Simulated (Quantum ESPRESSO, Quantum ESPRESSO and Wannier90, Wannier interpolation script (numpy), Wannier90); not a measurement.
## Spin Hall response of 1T TaSe2 monolayer

Wanted: a Wannier model of 1T TaSe2 monolayer with spin–orbit coupling and its spin Hall conductivity.

Main program and level: Quantum ESPRESSO and Wannier90; PBE, plane waves, spinors with spin–orbit coupling; Wannier interpolation.

## 1. Set-up

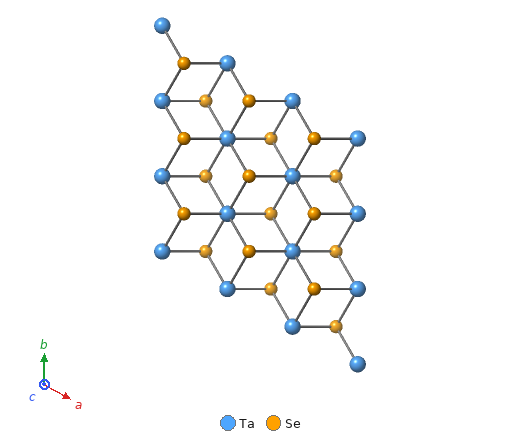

The cell as given, from above (tantalum blue, selenium orange). 3×3×1 cells are drawn. Some periodic images of atoms are drawn too.

The cell holds 3 atoms: 1 Ta and 2 Se. Cell: a = 3.979 Å, b = 3.979 Å, c = 16.350 Å, α = 90.0°, β = 90.0°, γ = 120.0°. own sheet built from covalent radii, 13 A of vacuum; start for a relaxation. Vacuum lies along c.

 

## 2. Coarse relaxation

The built sheet is only a guess, so atoms and in-plane cell are relaxed first, cheaply: no spin–orbit coupling and a coarse mesh. The height of the cell is held.

Input file relax.in:

```
&control
  calculation = 'vc-relax', prefix = 'w', outdir = './tmp', pseudo_dir = './pseudo', forc_conv_thr = 2e-03, etot_conv_thr = 1e-5, nstep = 45
/
&system
  ibrav = 0, nat = 3, ntyp = 2
  ecutwfc = 77
  occupations = 'smearing', smearing = 'fd', degauss = 0.003675
/
&electrons
  conv_thr = 1e-09, mixing_beta = 0.4, electron_maxstep = 100
/
&ions
/
&cell
  cell_dofree = '2Dxy', press_conv_thr = 2.0
/
CELL_PARAMETERS angstrom
 3.9788000000 0.0000000000 0.0000000000
 -1.9894000000 3.4457420000 0.0000000000
 0.0000000000 0.0000000000 16.3500000000
ATOMIC_SPECIES
 Ta 1.0 Ta.upf
 Se 1.0 Se.upf
ATOMIC_POSITIONS crystal
 Ta 0.0000000000 0.0000000000 0.5000000000
 Se 0.3333333300 0.6666666700 0.6023439900
 Se 0.6666666700 0.3333333300 0.3976560100
K_POINTS automatic
 5 5 1 0 0 0
```

The run is started by

```sh
> OMP_NUM_THREADS=1 mpirun -n 4 pw.x -nk 4 -in relax.in > relax.out
```

Output:

```text
[excerpt: banner, timings and solver notes left out]
Program PWSCF v.7.5 starts
     bravais-lattice index     =            0
     lattice parameter (alat)  =       7.5188  a.u.
     unit-cell volume          =    1512.6875 (a.u.)^3
     number of atoms/cell      =            3
     number of atomic types    =            2
     number of electrons       =        45.00
     number of Kohn-Sham states=           28
[...]
Called by electrons:
     Called by c_bands:
     Called by *egterg:
     Called by h_psi:
                                        0.00s GPU  (    1027 calls)
     General routines
     Parallel routines
=------------------------------------------------------------------------------=
   JOB DONE.
=------------------------------------------------------------------------------=
=------------------------------------------------------------------------------=
   JOB DONE.
=------------------------------------------------------------------------------=
[key lines of the parts left out:]
!    total energy              =    -615.32594829 Ry
the Fermi energy is     1.7141 ev
convergence has been achieved in  13 iterations
```

Elapsed: 3.4 min, on 4 MPI ranks of Arm Neoverse V2, shared host.

Over 11 geometries the lattice constant goes from 3.979 to 3.524 Å and the thickness between the outer atoms from 3.35 to 3.28 Å; the total force ends at 0.022 eV/Å.

## 3. Relaxation

A finer mesh and a tighter force limit finish the relaxation; a new start also renews the basis for the changed cell.

Input file relax.in:

```
&control
  calculation = 'vc-relax', prefix = 'w', outdir = './tmp', pseudo_dir = './pseudo', forc_conv_thr = 4e-04, etot_conv_thr = 1e-5, nstep = 45
/
&system
  ibrav = 0, nat = 3, ntyp = 2
  ecutwfc = 77
  occupations = 'smearing', smearing = 'fd', degauss = 0.003675
/
&electrons
  conv_thr = 1e-09, mixing_beta = 0.4, electron_maxstep = 100
/
&ions
/
&cell
  cell_dofree = '2Dxy', press_conv_thr = 0.5
/
CELL_PARAMETERS angstrom
 3.5243791707 0.0000000000 0.0000000000
 -1.7621895853 3.0522018944 0.0000000000
 0.0000000000 0.0000000000 16.3500000000
ATOMIC_SPECIES
 Ta 1.0 Ta.upf
 Se 1.0 Se.upf
ATOMIC_POSITIONS crystal
 Ta 0.0000000000 -0.0000000000 0.5000000000
 Se 0.3333333333 0.6666666667 0.6001574203
 Se 0.6666666667 0.3333333333 0.3998425797
K_POINTS automatic
 7 7 1 0 0 0
```

Output:

```text
[excerpt: banner, timings and solver notes left out]
[banner, memory and clock lines left out]
     bravais-lattice index     =            0
     lattice parameter (alat)  =       6.6601  a.u.
     unit-cell volume          =    1186.8894 (a.u.)^3
     number of atoms/cell      =            3
     number of atomic types    =            2
     number of electrons       =        45.00
     number of Kohn-Sham states=           28
[...]
total   stress  (Ry/bohr**3)                   (kbar)     P=       -1.28
  -0.00000487   0.00000000  -0.00000000           -0.72        0.00       -0.00
   0.00000000  -0.00000487  -0.00000000            0.00       -0.72       -0.00
  -0.00000000  -0.00000000  -0.00001645           -0.00       -0.00       -2.42
     XML data file, charge density, pseudopotentials, collected wavefunctions
                                        0.00s GPU  (     661 calls)
                                        0.00s GPU  (     661 calls)
[key lines of the parts left out:]
!    total energy              =    -615.32200297 Ry
the Fermi energy is     1.7630 ev
convergence has been achieved in  13 iterations
```

Run time: 94 s. Hardware: 4 MPI ranks; 6.2 min of CPU time.

Over 8 geometries the lattice constant goes from 3.524 to 3.498 Å and the thickness between the outer atoms from 3.28 to 3.31 Å; the total force ends at 0.0023 eV/Å.

## 4. Self-consistent run

Without spin–orbit coupling the spin Hall conductivity of a non-magnetic crystal vanishes, so the run uses two-component states. It also sets the energy scale for the windows of the Wannier step.

Input file scf.in:

```
&control
  calculation = 'scf', prefix = 'w', outdir = './tmp', pseudo_dir = './pseudo'
/
&system
  ibrav = 0, nat = 3, ntyp = 2
  ecutwfc = 73
  occupations = 'smearing', smearing = 'fd', degauss = 0.003675
  nbnd = 59
  noncolin = .true., lspinorb = .true.
/
&electrons
  conv_thr = 1e-09, mixing_beta = 0.4, mixing_mode = 'plain', electron_maxstep = 100
/
CELL_PARAMETERS angstrom
 3.49756760 0.00000000 0.00000000
 -1.74878380 3.02898239 0.00000000
 0.00000000 0.00000000 16.35000000
ATOMIC_SPECIES
 Ta 1.0 Ta.upf
 Se 1.0 Se.upf
ATOMIC_POSITIONS crystal
 Ta 0.00000000 -0.00000000 0.50000000
 Se 0.33333333 0.66666667 0.60123714
 Se 0.66666667 0.33333333 0.39876286
K_POINTS automatic
 7 7 1 0 0 0
```

The run is started by

```sh
> OMP_NUM_THREADS=1 mpirun -n 4 pw.x -nk 4 -in scf.in > scf.out
```

Output:

```text
[excerpt: banner, timings and solver notes left out]
[banner, memory and clock lines left out]
     bravais-lattice index     =            0
     lattice parameter (alat)  =       6.6094  a.u.
     unit-cell volume          =    1168.8996 (a.u.)^3
     number of atoms/cell      =            3
     number of atomic types    =            2
     number of electrons       =        45.00
     number of Kohn-Sham states=           59
     kinetic-energy cutoff     =      73.0000  Ry
     charge density cutoff     =     292.0000  Ry
     scf convergence threshold =      1.0E-09
     mixing beta               =       0.4000
     number of iterations used =            8  plain     mixing
     Exchange-correlation= PBE
                           (   1   4   3   4   0   0   0)
     Non magnetic calculation with spin-orbit
     celldm(1)=   6.609445  celldm(2)=   0.000000  celldm(3)=   0.000000
     celldm(4)=   0.000000  celldm(5)=   0.000000  celldm(6)=   0.000000
     crystal axes: (cart. coord. in units of alat)
               a(1) = (   1.000000   0.000000   0.000000 )
               a(2) = (  -0.500000   0.866025   0.000000 )
               a(3) = (   0.000000   0.000000   4.674677 )
     reciprocal axes: (cart. coord. in units 2 pi/alat)
               b(1) = (  1.000000  0.577350 -0.000000 )
               b(2) = (  0.000000  1.154701  0.000000 )
               b(3) = (  0.000000 -0.000000  0.213919 )
     PseudoPot. # 1 for Ta read from file:
     ./pseudo/Ta.upf
     Pseudo is Norm-conserving + core correction, Zval = 13.0
     Generated using ONCVPSP code by D. R. Hamann
     PseudoPot. # 2 for Se read from file:
     ./pseudo/Se.upf
     Pseudo is Norm-conserving + core correction, Zval = 16.0
     Generated using ONCVPSP code by D. R. Hamann
     atomic species   valence    mass     pseudopotential
     Ta               13.00     1.00000     Ta( 1.00)
     Se               16.00     1.00000     Se( 1.00)
     12 Sym. Ops., with inversion, found
   Cartesian axes
     site n.     atom                  positions (alat units)
         1        Ta     tau(   1) = (   0.0000000   0.0000000   2.3373387  )
         2        Se     tau(   2) = (  -0.0000000   0.5773503   2.8105896  )
         3        Se     tau(   3) = (   0.5000000   0.2886751   1.8640877  )
     number of k points=     8  Fermi-Dirac smearing, width (Ry)=  0.0037
                       cart. coord. in units 2pi/alat
        k(    1) = (   0.0000000   0.0000000   0.0000000), wk =   0.0204082
[... cut ...]
   -46.6524 -46.6524 -45.7710 -45.7710 -45.7707 -45.7707 -45.7649 -45.7649
   -45.7645 -45.7645 -45.7557 -45.7557 -45.7554 -45.7554 -39.8137 -39.8137
   -31.1485 -31.1485 -31.0692 -31.0692 -12.1243 -12.1243 -11.5221 -11.5221
    -3.3142  -3.3142  -2.7418  -2.7418  -1.9358  -1.9358  -1.0683  -1.0683
    -0.7352  -0.7352   0.0947   0.0947   1.9140   1.9140   2.5777   2.5777
     3.5483   3.5483   4.9634   4.9634   5.2705   5.2705   6.8555   6.8555
     7.4068   7.4069   8.1148
          k = 0.1429 0.4124 0.0000 ( 12338 PWs)   bands (ev):
   -66.9380 -66.9380 -46.6625 -46.6625 -46.6623 -46.6623 -46.6527 -46.6527
   -46.6524 -46.6524 -45.7709 -45.7709 -45.7705 -45.7705 -45.7652 -45.7652
   -45.7645 -45.7645 -45.7557 -45.7557 -45.7554 -45.7554 -39.8260 -39.8260
   -31.2059 -31.2059 -31.0711 -31.0711 -11.5223 -11.5223 -11.2908 -11.2908
    -3.6712  -3.6712  -2.9955  -2.9955  -2.1801  -2.1801  -1.7200  -1.7200
    -1.1335  -1.1335  -0.5915  -0.5915   1.8406   1.8406   3.0228   3.0228
     4.1775   4.1775   4.9194   4.9194   6.2525   6.2525   7.3855   7.3855
     7.8569   7.8569   8.3279
          k = 0.1429 0.5774 0.0000 ( 12335 PWs)   bands (ev):
   -66.9368 -66.9368 -46.6624 -46.6624 -46.6622 -46.6622 -46.6525 -46.6525
   -46.6522 -46.6522 -45.7707 -45.7707 -45.7703 -45.7703 -45.7652 -45.7652
   -45.7644 -45.7644 -45.7555 -45.7555 -45.7553 -45.7553 -39.8315 -39.8315
   -31.2311 -31.2311 -31.0720 -31.0720 -11.3562 -11.3562 -11.0216 -11.0216
    -4.3197  -4.3197  -2.9778  -2.9778  -2.0988  -2.0988  -1.7462  -1.7462
    -1.2969  -1.2969  -0.8590  -0.8590   1.6968   1.6968   3.6968   3.6968
     4.1518   4.1518   5.3054   5.3054   6.0903   6.0903   7.1898   7.1898
     7.4561   7.4561   9.3058
          k = 0.2857 0.4949 0.0000 ( 12365 PWs)   bands (ev):
   -66.9366 -66.9366 -46.6625 -46.6625 -46.6623 -46.6623 -46.6526 -46.6526
   -46.6524 -46.6524 -45.7707 -45.7707 -45.7703 -45.7703 -45.7653 -45.7653
   -45.7646 -45.7646 -45.7556 -45.7556 -45.7554 -45.7554 -39.8328 -39.8328
   -31.2289 -31.2289 -31.0812 -31.0812 -11.1881 -11.1881 -11.1007 -11.1007
    -3.6977  -3.6977  -3.0923  -3.0923  -2.5563  -2.5563  -1.8454  -1.8454
    -1.6335  -1.6335  -1.2363  -1.2363   2.7009   2.7009   2.9316   2.9316
     3.9104   3.9104   5.0731   5.0731   6.3246   6.3246   7.4278   7.4278
     8.5558   8.5558   8.8407
     the Fermi energy is     1.7705 ev
!    total energy              =    -615.49064578 Ry
     estimated scf accuracy    <          1.5E-10 Ry
     smearing contrib. (-TS)   =      -0.00219202 Ry
     internal energy E=F+TS    =    -615.48845376 Ry
     The total energy is F=E-TS. E is the sum of the following terms:
     one-electron contribution =   -1915.83009475 Ry
     hartree contribution      =     953.31589839 Ry
     xc contribution           =    -126.47945660 Ry
     ewald contribution        =     473.50519920 Ry
     convergence has been achieved in  10 iterations
     XML data file, charge density, pseudopotentials, collected wavefunctions
                                        0.00s GPU  (     122 calls)
                                        0.00s GPU  (     122 calls)
```

The job ended after 56 s (4 MPI ranks).

Read from the output:

| Quantity | Value |
| --- | --- |
| Fermi energy | 1.770 eV |

The run, held to time reversal, converged; its Fermi energy lies at 1.77 eV on this program's zero.

## 5. Reference path

A path that lies mostly off the mesh serves as the test of the interpolation.

Input file bands.in:

```
&control
  calculation = 'bands', prefix = 'w', outdir = './tmp', pseudo_dir = './pseudo', verbosity = 'low'
/
&system
  ibrav = 0, nat = 3, ntyp = 2
  ecutwfc = 73
  occupations = 'smearing', smearing = 'fd', degauss = 0.003675
  nbnd = 59
  noncolin = .true., lspinorb = .true.
/
&electrons
  conv_thr = 1e-09, mixing_beta = 0.4, mixing_mode = 'plain', electron_maxstep = 100, diago_full_acc = .true.
/
CELL_PARAMETERS angstrom
 3.49756760 0.00000000 0.00000000
 -1.74878380 3.02898239 0.00000000
 0.00000000 0.00000000 16.35000000
ATOMIC_SPECIES
 Ta 1.0 Ta.upf
 Se 1.0 Se.upf
ATOMIC_POSITIONS crystal
 Ta 0.00000000 -0.00000000 0.50000000
 Se 0.33333333 0.66666667 0.60123714
 Se 0.66666667 0.33333333 0.39876286
K_POINTS crystal_b
4
 0.00000000 0.00000000 0.00000000 10
 0.50000000 -0.00000000 0.00000000 10
 0.33333333 0.33333333 0.00000000 10
 0.00000000 0.00000000 0.00000000 10
```

The run is started by

```sh
> OMP_NUM_THREADS=1 mpirun -n 4 pw.x -nk 4 -in bands.in > bands.out
```

Output:

```text
[excerpt: banner, timings and solver notes left out]
[banner, memory and clock lines left out]
     bravais-lattice index     =            0
     lattice parameter (alat)  =       6.6094  a.u.
     unit-cell volume          =    1168.8996 (a.u.)^3
     number of atoms/cell      =            3
     number of atomic types    =            2
     number of electrons       =        45.00
     number of Kohn-Sham states=           59
     kinetic-energy cutoff     =      73.0000  Ry
     charge density cutoff     =     292.0000  Ry
     Exchange-correlation= PBE
[...]
-46.6524 -46.6524 -45.7714 -45.7714 -45.7711 -45.7711 -45.7646 -45.7646
   -45.7645 -45.7645 -45.7557 -45.7557 -45.7556 -45.7556 -39.7977 -39.7977
   -31.0698 -31.0698 -31.0690 -31.0690 -12.8235 -12.8235 -11.7247 -11.7247
    -4.2073  -4.2073  -1.3753  -1.3753  -1.3655  -1.3655  -0.7420  -0.7420
     1.4214   1.4214   1.7152   1.7152   1.7847   1.7847   1.9421   1.9421
     2.1398   2.1398   5.4647   5.4647   5.6002   5.6002   5.7170   5.7170
     6.2261   6.2261   6.7239
     XML data file, pseudopotentials, collected wavefunctions
                                        0.00s GPU  (     445 calls)
                                        0.00s GPU  (     445 calls)
```

Elapsed: 2.8 min, on 4 MPI ranks; 11 min of CPU time.

## 6. States on the Wannier mesh

This interface needs every point of a uniform mesh, without symmetry, and many empty states for the outer window.

Input file nscf.in:

```
&control
  calculation = 'nscf', prefix = 'w', outdir = './tmp', pseudo_dir = './pseudo', verbosity = 'low'
/
&system
  ibrav = 0, nat = 3, ntyp = 2
  ecutwfc = 73
  occupations = 'smearing', smearing = 'fd', degauss = 0.003675
  nbnd = 122
  noncolin = .true., lspinorb = .true.
  nosym = .true., noinv = .true.
/
&electrons
  conv_thr = 1e-09, mixing_beta = 0.4, mixing_mode = 'plain', electron_maxstep = 100, diago_full_acc = .true.
/
CELL_PARAMETERS angstrom
 3.49756760 0.00000000 0.00000000
 -1.74878380 3.02898239 0.00000000
 0.00000000 0.00000000 16.35000000
ATOMIC_SPECIES
 Ta 1.0 Ta.upf
 Se 1.0 Se.upf
ATOMIC_POSITIONS crystal
 Ta 0.00000000 -0.00000000 0.50000000
 Se 0.33333333 0.66666667 0.60123714
 Se 0.66666667 0.33333333 0.39876286
K_POINTS crystal
25
 0.0000000000 0.0000000000 0.0000000000 0.04000000
 0.0000000000 0.2000000000 0.0000000000 0.04000000
 0.0000000000 0.4000000000 0.0000000000 0.04000000
 ... (the rest of the uniform mesh)
```

The run is started by

```sh
> OMP_NUM_THREADS=1 mpirun -n 4 pw.x -nk 4 -in nscf.in > nscf.out
```

Output:

```text
[excerpt: banner, timings and solver notes left out]
[banner, memory and clock lines left out]
     bravais-lattice index     =            0
     lattice parameter (alat)  =       6.6094  a.u.
     unit-cell volume          =    1168.8996 (a.u.)^3
     number of atoms/cell      =            3
     number of atomic types    =            2
     number of electrons       =        45.00
     number of Kohn-Sham states=          122
     kinetic-energy cutoff     =      73.0000  Ry
     charge density cutoff     =     292.0000  Ry
[...]
15.8018  15.8018  16.1433  16.1433  16.5442  16.5442  16.7733  16.7733
    17.1641  17.1641  18.2812  18.2812  18.3807  18.3807  18.4735  18.4735
    19.2958  19.2958  19.6824  19.6824  20.0429  20.0429  20.4829  20.4829
    20.9981  20.9981  21.3477  21.3477  21.6142  21.6142  22.7159  22.7159
    22.7698  22.7698
     the Fermi energy is     1.8019 ev
     (compare with:     1.7705 eV, computed in scf)
     XML data file, pseudopotentials, collected wavefunctions
                                        0.00s GPU  (     501 calls)
                                        0.00s GPU  (     501 calls)
```

Elapsed: 8.1 min, on 4 MPI ranks; 33 min of CPU time.

## 7. The interface to Wannier90

Overlaps between neighbouring points give spreads and the position operator; the spin matrices serve the spin current.

Input file pw2wan.in:

```
&inputpp
  outdir = './tmp', prefix = 'w', seedname = 'w'
  write_mmn = .true., write_amn = .true., write_spn = .true., spn_formatted = .true.
/
```

The run is started by

```sh
> OMP_NUM_THREADS=1 mpirun -n 4 pw2wannier90.x -in pw2wan.in > pw2wannier90.out
```

Output:

```text
[excerpt: banner, timings and solver notes left out]
[banner, memory and clock lines left out]
     Reading nscf_save data
     ./tmp/w.save/
     IMPORTANT: XC functional enforced from input :
     Exchange-correlation= PBE
                           (   1   4   3   4   0   0   0)
     Any further DFT definition will be discarded
     Please, verify this is what you really want
     Reading collected, re-writing distributed wavefunctions
      Spin CASE ( non-collinear )
  Wannier mode is: standalone
  -----------------
  *** Reading nnkp
  -----------------
[...]
0.000000    0.000000    2.337339  2  1  1    1.000000
[... cut ...]
  *** Compute  A projections
  Number of local k points =       25
  AMN calculated
  ---------------
  *** Compute  M
  ---------------
  Number of local k points =       25
  MMN calculated
  ------------------
  *** Compute  Spin
  ------------------
  Number of local k points =       25
  SPIN calculated
  *** Orbital terms are not computed
  *** SHC terms are not computed
  ----------------
  *** Write bands
  ----------------
  *** Plot info is not printed
  *** Parity info is not printed
  ------------
  *** Stop pp
  ------------
     Internal routines:
     Internal routines:
```

Run time: 46 s. Hardware: 4 MPI ranks.

(Part 1 of 2 ends here.)

[Logs and program files are shortened in this print: banners, set-up blocks, solver, clock and traceback lines can be left out without a mark of their own.]

[Logs are printed without paths, hosts, clocks, repeated set-up lines and the standing remarks that a program may print on its own settings, such as how far it seeks lower states.]

[Hosts, paths, dates, database ids (printed as entryN), source tags and the programs' standing remarks are cut or masked in the printed files.]

[Where a cell is said to come from a database of computed structures, the database is the Materials Project.]

[Lattice constants of own cells that a recipe calls measured were typed without a cited source.]
